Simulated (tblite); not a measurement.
C6H10: molecular dynamics

- system: C6H10, SMILES CC#CC(C)C
- method: GFN2-xTB Langevin dynamics, gas phase (tblite 0.8.0)

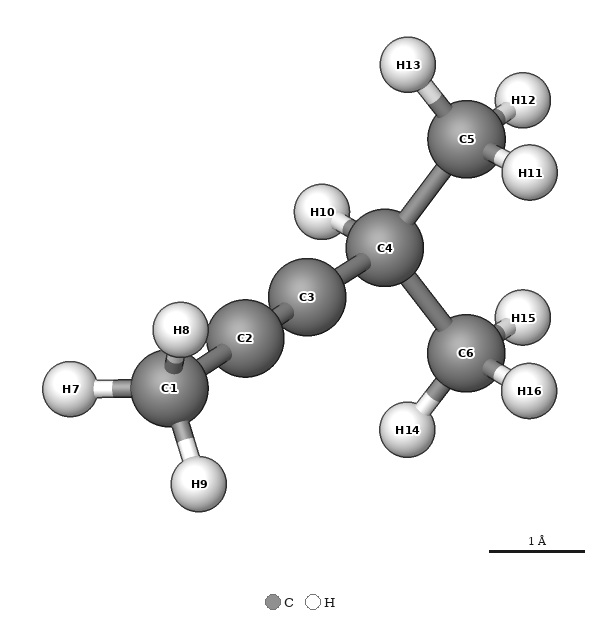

Figure 1. The starting structure (ball-and-stick view, seen at an oblique angle; atoms are numbered from 1 in the order of the input).

The input:
```
{"job": {"dt": 1.5, "steps": 5000, "equilibration": 400, "friction": 0.005, "h_mass": 4.0, "temperature": 400, "xc": "GFN2-xTB", "basis": "xTB", "kind": "md"}, "charge": 0, "multiplicity": 1}
C     -3.062886    -0.433076    -0.114966
C     -1.650380    -0.220881    -0.352568
C     -0.483349    -0.045595    -0.560241
C      0.939452     0.164262    -0.782438
C      1.388791     1.461587    -0.105144
C      1.732540    -1.034218    -0.254973
H     -3.583199    -0.583984    -1.060799
H     -3.491386     0.433261     0.388996
H     -3.208460    -1.312923     0.511817
H      1.107601     0.252704    -1.863857
H      1.229582     1.399936     0.969486
H      2.446437     1.637469    -0.291463
H      0.821581     2.307347    -0.488000
H      1.410718    -1.949798    -0.746456
H      2.795639    -0.893807    -0.439896
H      1.576924    -1.146507     0.816052
```

The first line tells a small driver script what to run in tblite; the rest is the geometry in Å.

Hardware: 1 CPU thread, shared host.

Launch command:
```bash
OMP_NUM_THREADS=1 python <driver script> task.json out
```

Log:
```
t/fs     T/K   E - E0/eV
     0.0    262.3    -0.0000
   337.5    405.4     0.5995
   675.0    527.4     0.9640
  1012.5    540.9     0.8413
  1350.0    380.7     1.0476
  1687.5    587.3     0.8864
  2025.0    525.5     0.8599
  2362.5    497.0     0.9351
  2700.0    525.6     0.6309
  3037.5    352.5     0.7295
  3375.0    467.8     1.0348
  3712.5    349.7     0.6210
  4050.0    253.5     0.6977
  4387.5    308.7     0.9318
  4725.0    355.1     0.4863
  5062.5    287.1     0.4601
  5400.0    498.2     0.7167
  5737.5    451.1     1.0661
  6075.0    280.4     0.9403
  6412.5    414.2     0.7091
  6750.0    479.2     0.6763
  7087.5    422.4     0.7160
  7425.0    571.8     0.4651
  7762.5    381.2     0.6548
  8100.0    541.3     0.7164
```

Trajectory as extended XYZ (Å, eV, eV/Å), 6 of the 25 frames kept, from step=0 to step=5400:
```
16
Properties=species:S:1:pos:R:3:forces:R:3 step=0 time_fs=0.0 energy=-486.73631 temperature=262.3
C    -3.0629   -0.4331   -0.1150   -0.0010   0.0010   0.0000
C    -1.6504   -0.2209   -0.3526   -0.0020  -0.0020   0.0020
C    -0.4833   -0.0456   -0.5602    0.0020  -0.0010  -0.0020
C     0.9395    0.1643   -0.7824   -0.0020   0.0030   0.0000
C     1.3888    1.4616   -0.1051   -0.0010   0.0000   0.0010
C     1.7325   -1.0342   -0.2550    0.0000   0.0020   0.0000
H    -3.5832   -0.5840   -1.0608   -0.0020   0.0000  -0.0010
H    -3.4914    0.4333    0.3890    0.0010   0.0010   0.0000
H    -3.2085   -1.3129    0.5118    0.0020   0.0000   0.0000
H     1.1076    0.2527   -1.8639   -0.0010  -0.0010  -0.0020
H     1.2296    1.3999    0.9695    0.0010  -0.0020   0.0010
H     2.4464    1.6375   -0.2915   -0.0010  -0.0020   0.0010
H     0.8216    2.3073   -0.4880    0.0020   0.0000   0.0000
H     1.4107   -1.9498   -0.7465    0.0010  -0.0020   0.0000
H     2.7956   -0.8938   -0.4399    0.0010   0.0010  -0.0010
H     1.5769   -1.1465    0.8161    0.0000   0.0020   0.0020
16
Properties=species:S:1:pos:R:3:forces:R:3 step=1125 time_fs=1687.5 energy=-485.84992 temperature=587.3
C    -4.5991    1.1738   -2.2332    1.9860   0.4950  -2.5140
C    -3.1901    0.8864   -1.9097   -0.6250  -0.8940  -0.2110
C    -2.0737    0.4408   -1.8185   -1.0500   0.3130  -0.0690
C    -0.6722    0.2603   -1.6351    2.5550  -1.4080  -0.2250
C     0.0979    1.2303   -2.5898    0.7990   1.8420   0.8820
C    -0.2699    0.5497   -0.1825    1.2180  -0.7100  -0.5400
H    -5.0794    0.4501   -2.9197    0.5530   0.0650   0.4250
H    -4.4993    2.1237   -2.8087   -0.4780  -0.3450   0.2790
H    -5.2092    1.3259   -1.4207   -1.0990   0.2600   1.9200
H    -0.3257   -0.8627   -1.7103   -0.7670   1.7190  -0.9020
H     1.2208    1.1916   -2.4297   -1.2380  -0.5500  -0.4000
H    -0.1497    1.1648   -3.6707    0.1250  -0.1770   0.9590
H    -0.0915    2.3509   -2.2462   -0.1890  -2.1110  -0.7040
H    -0.6912    1.4831    0.0002   -0.9360   1.2510   1.2790
H    -0.5171   -0.2992    0.4319   -0.8370   0.2150   0.4770
H     0.8089    0.6511    0.0008   -0.0200   0.0340  -0.6560
16
Properties=species:S:1:pos:R:3:forces:R:3 step=2250 time_fs=3375.0 energy=-485.70146 temperature=467.8
C    -3.9337    2.8391   -3.0199    1.0150   0.2740   0.5360
C    -2.9179    1.9352   -3.5027    0.4810  -0.5750   0.1520
C    -1.9740    1.2706   -3.8343   -0.5540   0.1860  -0.2330
C    -0.8566    0.3837   -4.0276    0.9690  -0.2170  -1.3310
C    -0.3416    0.0776   -5.4621    0.1940   0.7730  -0.1500
C     0.3939    1.1287   -3.4483   -1.1770  -2.6890   3.3930
H    -4.6407    2.9521   -3.7990   -0.6770   0.7040  -0.8260
H    -3.3398    3.7707   -2.7843   -1.2560  -0.6490   0.0240
H    -4.5037    2.4178   -2.1783    0.5970   0.2900   0.0450
H    -1.2194   -0.5944   -3.7004    0.6280   0.0430   1.0180
H     0.4551    0.8352   -5.5657   -0.5730  -0.4070  -1.0930
H     0.1338   -0.9075   -5.5571   -0.2850   0.2610   0.3320
H    -1.1097    0.1526   -6.2230    0.0040   0.1380  -0.1150
H     1.3164    0.5824   -3.7538   -0.6460   0.9920   0.3870
H     0.2555    2.1615   -3.6635    0.5780   0.4510  -0.4040
H     0.2614    1.0119   -2.2857    0.7040   0.4260  -1.7360
16
Properties=species:S:1:pos:R:3:forces:R:3 step=3150 time_fs=4725.0 energy=-486.25004 temperature=355.1
C    -4.3756    5.0866   -2.4814    0.9170  -0.3090   1.2050
C    -3.3235    4.1148   -2.7750    1.3670  -1.4630  -1.1300
C    -2.4776    3.3258   -3.1735   -1.3610   0.8660   1.0650
C    -1.5094    2.2750   -3.5501   -0.6390   0.2750  -0.0820
C    -2.2896    1.2231   -4.4640    2.0660  -0.5100   1.6260
C    -0.3794    2.9562   -4.3548   -2.2410  -1.3910  -1.4180
H    -5.3453    4.5983   -2.5120   -0.0550  -0.0510   0.1810
H    -4.3707    5.8709   -3.2249    0.1080   0.3290   0.0620
H    -4.1513    5.4697   -1.4329   -0.5410  -0.1490  -1.2890
H    -1.0715    1.7964   -2.6406   -0.5300   0.1120  -0.5410
H    -2.8455    1.6875   -5.2344   -0.0500   0.5730  -0.8550
H    -1.5055    0.4887   -4.8628   -1.3450   0.9040   0.4300
H    -3.0327    0.7193   -3.8410    0.3620  -0.2040  -0.0250
H    -0.9606    3.3329   -5.2262    0.9590   0.5040   0.4190
H     0.2154    3.6539   -3.8463    0.2710   0.9730   0.6010
H     0.2343    2.1697   -4.7358    0.7130  -0.4600  -0.2490
16
Properties=species:S:1:pos:R:3:forces:R:3 step=4275 time_fs=6412.5 energy=-486.02722 temperature=414.2
C    -4.4690    2.6969   -3.9431    1.8870  -0.3080  -0.8200
C    -3.6770    1.9509   -2.9892   -0.7470   1.3060  -0.3300
C    -3.1758    1.4549   -2.0380    0.7350  -0.2560   1.5920
C    -2.3823    0.9244   -0.9562   -1.0100  -2.2420   1.1800
C    -0.9155    1.1728   -1.2278    0.3050  -1.6320   0.1790
C    -2.7934    1.4517    0.4884    1.0910  -0.7640  -0.4170
H    -5.3848    2.1386   -3.9599   -0.6630   0.4360  -0.6550
H    -3.8232    2.5974   -4.8617   -1.2360   0.1930   0.2220
H    -4.5241    3.7744   -3.7094   -0.2980  -0.6980   0.1070
H    -2.5950   -0.2196   -0.9600    0.4230   1.3500   0.0900
H    -0.7376    2.1961   -1.4050    0.4150   1.0540   0.2410
H    -0.3120    0.6885   -0.4693    0.0940   0.7130   0.8460
H    -0.5338    0.6195   -2.0698   -0.4340  -0.0640  -1.0200
H    -3.8603    1.4789    0.6677   -0.1400   0.1840  -0.4220
H    -2.4028    0.7587    1.3209   -0.0870   1.1650  -1.3920
H    -2.3508    2.4593    0.5143   -0.3360  -0.4370   0.5980
16
Properties=species:S:1:pos:R:3:forces:R:3 step=5400 time_fs=8100.0 energy=-486.01987 temperature=541.3
C    -6.0357    5.6174   -1.8842    1.1990  -0.7770   1.9370
C    -5.4962    5.3877   -0.5248   -0.3600  -0.6100   1.2770
C    -5.1715    5.1991    0.6283   -1.0880   0.3920  -0.7380
C    -5.0334    4.9992    2.0818    0.2730  -1.8090  -0.7330
C    -3.5439    4.9967    2.4116   -0.4620  -0.7730   2.2150
C    -5.7855    5.9773    2.9372    1.8500   0.7290   2.5850
H    -7.1050    5.6077   -1.8352   -0.4620  -0.0720  -0.1330
H    -5.6240    4.8448   -2.5166   -0.0990   0.1190  -0.4570
H    -5.6481    6.5857   -2.0354    0.1520   1.1120  -1.2030
H    -5.4173    3.9273    2.2942    0.3200   1.3230  -0.2470
H    -3.1251    5.9667    2.3088    0.3890   0.7510  -0.2990
H    -3.4360    4.7182    3.5239    0.0520   0.2090  -1.5130
H    -3.0309    4.2735    1.8085    0.3420  -0.2060  -0.1690
H    -6.8445    5.8523    2.9312   -0.4400  -0.1840   0.2130
H    -5.2974    5.9469    4.0386   -1.5340  -0.5760  -1.9160
H    -5.5343    7.0063    2.7333   -0.1320   0.3720  -0.8190
```

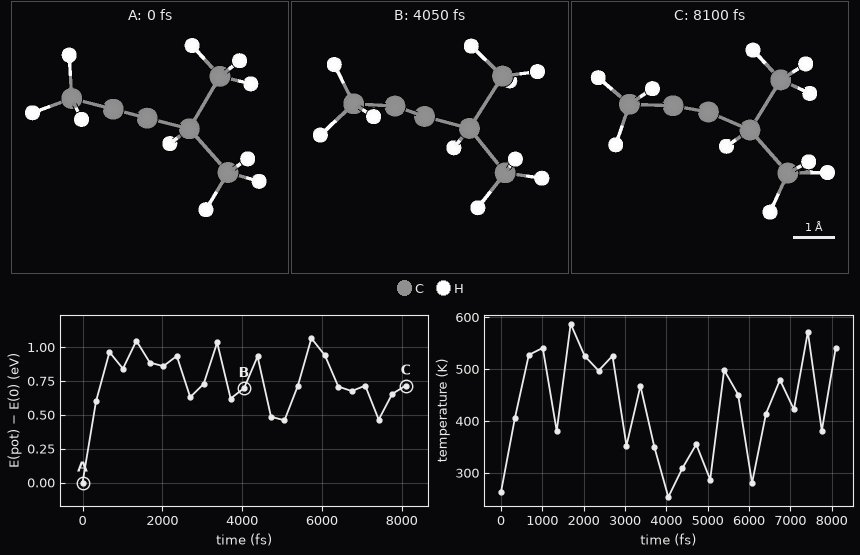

Figure 2. Frames of the molecular dynamics (ball-and-stick, seen at a tilt) above the curves, on which the letters mark them. The trajectory kept here has 25 frames over 8100 fs. The temperature starts at 262 K, ranges from 254 to 587 K and averages 403 K over the second half. The potential energy ends 0.716 eV above its first value. After an unweighted best fit of the last frame on the first, the root-mean-square displacement is 0.43 Å, and H8 has moved furthest (0.93 Å).

Results in brief:

| quantity | value |
| --- | --- |
| outcome | finished |
| mean temperature over the second half | 403 K |
| trajectory | 25 frames kept, 8100 fs |
| wall time | 22 s |
| peak memory | 0.5 GiB |

Hardware: one thread of Intel Xeon Platinum 8581C. The machine was shared with other jobs.
